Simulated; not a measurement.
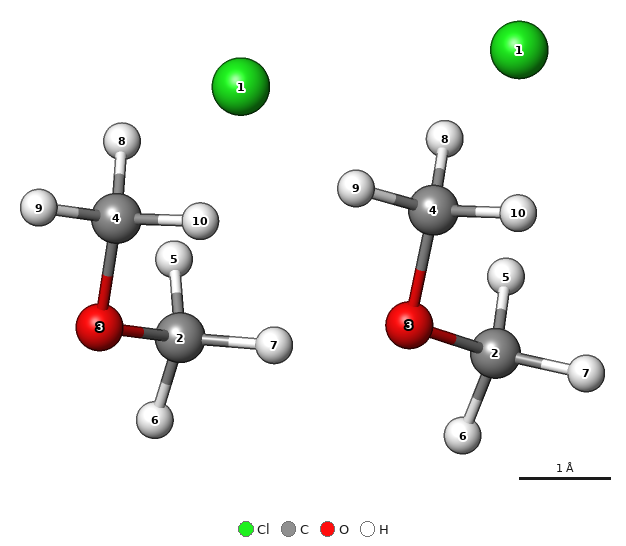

Two geometries of C2H6ClO (charge −1) (coarse preliminary run), drawn at one scale. One is the start of a relaxation, the other its converged end. The picture is a ball-and-stick view, seen from a free direction.

Method: RKS PBE-D4/def2-SVPD. Set-up: force threshold 0.03 eV/Å; at most 250 steps.

Which of the two is the end point?

Answer. The right one is the relaxed one. After 7 geometry steps the energy has fallen by 0.099 eV. Largest force component: 0.54 eV/Å at the start, 0.0098 eV/Å at the end. Cl1 moves most after the best rigid fit: 0.78 Å. By element the largest moves are Cl 0.78 Å, H 0.34 Å, C 0.19 Å, O 0.06 Å. Near-neighbour distances that change, for instance: C2–H7 1.097 → 1.119 Å, C2–H5 1.095 → 1.115 Å, O3–C4 1.402 → 1.422 Å, C2–H6 1.089 → 1.108 Å.

Limits of the set-up: the start holds two separate molecules, 2.4 Å apart at their closest, whose relative position is a soft coordinate.

Timing: the run behind this (10 atoms in its input) took 12 s (wall time) on 4 threads of Arm Neoverse V1. The command was `dft run in.yaml --threads 4 --pin off --events-out ev --progress --plain --max-ram 9574MiB`. The host was shared, so the time is rough. The program was a development build.
